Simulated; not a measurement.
# CH3BS: atomisation energy from a Python script

How much energy holds CH3BS together? A script is to give an atomisation energy; the system is CH3BS.

Program: an electronic-structure code, driven from Python. Level of theory: r2SCAN0/def2-SVPD. These are calculated values, not measurements.

### 1 The system

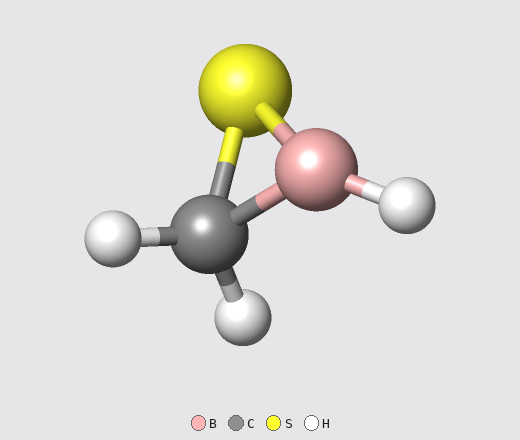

The starting structure, viewed from a chosen angle; boron pink, carbon grey, sulfur yellow, hydrogen white.

The script holds or builds the structure itself.

### 2 Script

The input, tae_ch3bs.py:

```python
"""Energy to split CH3BS into its atoms."""

from collections import Counter
import logging
import sys

import dft as az

logging.basicConfig(stream=sys.stdout, format="[%(levelname)s] %(message)s")
log = logging.getLogger("ch3bs")
log.setLevel(logging.INFO)


def energy_of(molecule, charge=0, unpaired=0):
    calc = molecule.calculation().basis(gaussian="def2-SVPD").functional("r2scan0")
    if charge:
        calc = calc.charge(charge)
    if unpaired:
        calc = calc.spin("collinear", total=unpaired)
    return calc.run(threads=1).report["free_energy_ev"]


def main() -> None:
    geometry_ang = [
        ("B", (-0.6147, -0.763, -0.0913)),
        ("C", (0.2651, 0.5157, 0.1405)),
        ("S", (1.1163, -0.8557, 0.69)),
        ("H", (-1.3252, -1.1208, -0.9325)),
        ("H", (0.6786, 0.9563, -0.8071)),
        ("H", (-0.078, 1.2035, 0.9542)),
    ]
    molecule = az.Crystal.molecule()
    for symbol, xyz in geometry_ang:
        molecule = molecule.atom(symbol, xyz)

    # Hund ground states
    unpaired = {"B": 1, "C": 2, "S": 2, "H": 1}
    counts = Counter(site.symbol for site in molecule.cartesian_sites)
    atom_energy = {s: energy_of(az.Crystal.molecule().atom(s, (0, 0, 0)), 0, unpaired[s]) for s in counts}
    whole = energy_of(molecule, 0, 0)
    for s, e in atom_energy.items():
        log.info(f"{s:2s} x{counts[s]}  {e:14.5f} eV")
    log.info(f"CH3BS: {whole:.5f} eV")
    split = sum(counts[s] * e for s, e in atom_energy.items()) - whole
    log.info(f"atomisation energy (no zero-point term): {split:.3f} eV, {split / sum(counts.values()):.3f} eV an atom")


if __name__ == "__main__":
    main()
```

### 3 The calls as engine input

The package turns the script's settings into the engine's input (first run):

```yaml
crystal:
  periodic: [false, false, false]
  atoms:
    - { symbol: B, position_ang: [0.0, 0.0, 0.0] }
basis:
  gaussian:
    orbitals: def2-SVPD
hamiltonian:
  xc: r2scan0
magnetization:
  spin_polarized: true
  initial_magnetization: 1.0
```

### 4 Running it

Command:

```bash
$ python tae_ch3bs.py
```

Standard output:

```text
[INFO] B  x1      -669.65790 eV
[INFO] C  x1     -1028.29590 eV
[INFO] S  x1    -10828.88280 eV
[INFO] H  x3       -13.58464 eV
[INFO] CH3BS: -12589.54052 eV
[INFO] atomisation energy (no zero-point term): 21.950 eV, 3.658 eV an atom
```

Run time: 4.9 s. Hardware: 1 thread of Arm Neoverse V2, shared host; peak memory 0.23 GiB.

### 5 What changed from run to run

The engine's inputs for some of the other runs:

Run 2, against run 1:

```diff
@@ -4 +4 @@
-    - { symbol: B, position_ang: [0.0, 0.0, 0.0] }
+    - { symbol: C, position_ang: [0.0, 0.0, 0.0] }
@@ -12 +12 @@
-  initial_magnetization: 1.0
+  initial_magnetization: 2.0
```

Run 4, against run 1:

```diff
@@ -4 +4 @@
-    - { symbol: B, position_ang: [0.0, 0.0, 0.0] }
+    - { symbol: H, position_ang: [0.0, 0.0, 0.0] }
```

Run 5, against run 1:

```diff
@@ -4 +4,6 @@
-    - { symbol: B, position_ang: [0.0, 0.0, 0.0] }
+    - { symbol: B, position_ang: [-0.6147, -0.763, -0.0913] }
+    - { symbol: C, position_ang: [0.2651, 0.5157, 0.1405] }
+    - { symbol: S, position_ang: [1.1163, -0.8557, 0.69] }
+    - { symbol: H, position_ang: [-1.3252, -1.1208, -0.9325] }
+    - { symbol: H, position_ang: [0.6786, 0.9563, -0.8071] }
+    - { symbol: H, position_ang: [-0.078, 1.2035, 0.9542] }
@@ -10,3 +14,0 @@
-magnetization:
-  spin_polarized: true
-  initial_magnetization: 1.0
```

### 6 The runs side by side

The 5 runs, in the order started:

```csv
run,system,unpaired or total moment,energy (eV),<S²>,SCF cycles,CPU time (s)
1,B,1,-669.6579,0.76,22,0.58
2,C,2,-1028.2959,2.01,11,0.39
3,S,2,-10828.8828,2.01,13,0.64
4,H,1,-13.5846,0.75,7,0.24
5,CH3BS,not set,-12589.5405,0.00,15,2.7
```

Totals carry meaning only in balanced differences at one level of theory.

### 7 Summary of results

| quantity | value |
| --- | --- |
| atomisation energy, no zero point | 21.950 eV |
| runs compared | 5 |

What this shows: Zero-point motion and spin-orbit terms of the atoms are left out, and both would lower it. 21.950 eV from the electronic energies, without the zero-point term. The geometry is a force-field or estimated start, not a minimum of this method, and the basis set is short of its limit. All parts are taken at fixed geometry, without zero-point energy.
